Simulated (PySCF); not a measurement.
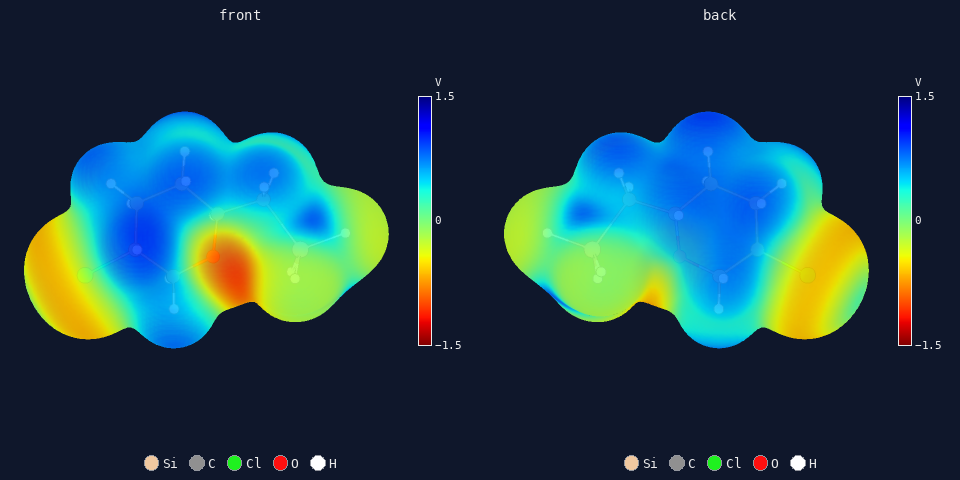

C6H13ClOSi. The molecular electrostatic potential painted on the density surface at 0.002 e/bohr³, seen from the front and from behind; red is negative and blue positive.

Geometry: GFN2-xTB.

Theory: PBE0/pcSseg-1, SCF density, gas phase, non-relativistic in PySCF.

```xyz
22

Si   -2.9538    0.5863   -0.4600
C    -1.8349   -0.8206    0.1767
C    -0.4189   -0.5247   -0.2810
C     0.6695   -1.2108    0.5472
C     2.0515   -0.7543    0.0761
C     2.0980    0.7669    0.1230
Cl    3.6450    1.3666   -0.5314
C     0.9451    1.3496   -0.6961
O    -0.2827    0.8876   -0.2024
H    -2.6706    0.8283   -1.8750
H    -2.7998    1.7963    0.3379
H    -4.3364    0.1017   -0.3382
H    -2.1464   -1.7982   -0.1861
H    -1.8656   -0.8552    1.2653
H    -0.3036   -0.8252   -1.3372
H     0.5751   -2.2930    0.4529
H     0.5330   -0.9408    1.5968
H     2.8339   -1.1771    0.7083
H     2.2246   -1.0903   -0.9494
H     2.0342    1.1213    1.1554
H     1.0706    1.0662   -1.7530
H     0.9219    2.4390   -0.6214
```

Q: Which sites attract a positive test charge, and which a negative one?

A: A positive charge is drawn to the negative regions and a negative charge to the positive ones. The most negative region (about −1.0 V, or −23 kcal/mol for a unit charge) lies over O9, the most positive (about +1.0 V, or +23 kcal/mol for a unit charge) over H16 and H20. Cl7 shows a σ-hole: about +0.2 V at the tip opposite its bond, against about −0.5 V, or −12 kcal/mol for a unit charge on its flanks. O9 is a likely acceptor of a hydrogen bond.

Timing: the PBE0/pcSseg-1 NMR shielding run behind this (22 atoms in its input) needed 61 s on one thread of Arm Neoverse V2, with a peak memory of 1.1 GiB. The host was shared with other jobs, which can slow a run.
